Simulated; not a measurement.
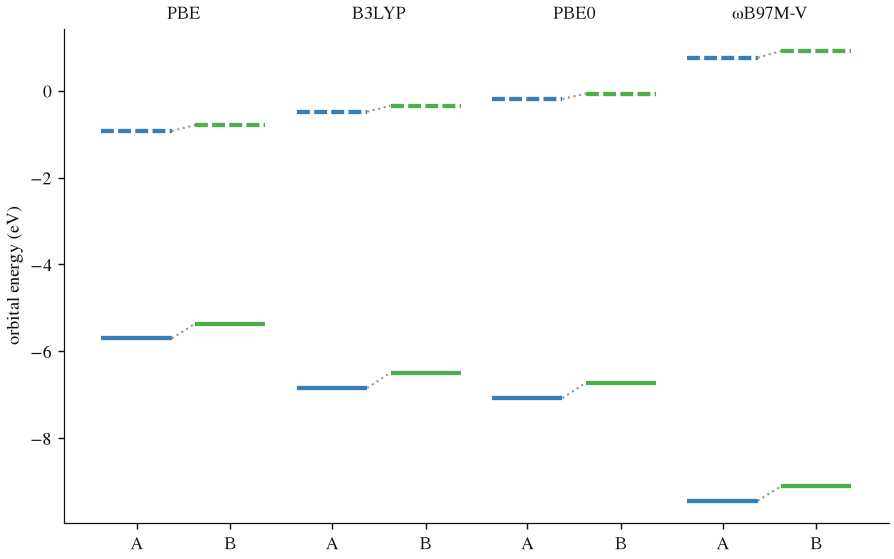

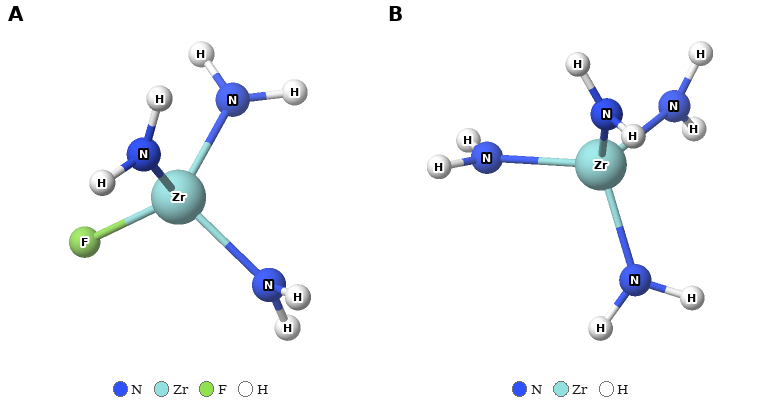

One change: A, ZrN₃H₆F (SMILES [NH2][Zr]([NH2])([NH2])[F]), becomes B, ZrN₄H₈ (SMILES [NH2][Zr]([NH2])([NH2])[NH2]). F on Zr is replaced by NH₂. HOMO (solid) and LUMO (dashed) computed in def2-TZVPP at PBE0-D4/def2-TZVP geometries, both minima by their frequencies, gas phase. Empty levels above zero depend strongly on the basis.

What does the change do to HOMO and LUMO?

Answer. PBE: the HOMO rises by 0.34 eV, the LUMO rises by 0.14 eV, and the separation goes from 4.78 to 4.58 eV. B3LYP: the HOMO rises by 0.35 eV, the LUMO rises by 0.14 eV, and the separation goes from 6.37 to 6.15 eV. PBE0: the HOMO rises by 0.36 eV, the LUMO rises by 0.13 eV, and the separation goes from 6.89 to 6.66 eV. ωB97M-V: the HOMO rises by 0.34 eV, the LUMO rises by 0.15 eV, and the separation goes from 10.21 to 10.02 eV.

Do the functionals agree on the effect?

Answer. They agree on the direction for both levels; the HOMO shift lies between 0.34 and 0.36 eV and the LUMO shift between 0.13 and 0.15 eV, while the separations themselves differ by up to 5.4 eV between functionals.

Known limits of this run: core potentials past krypton.
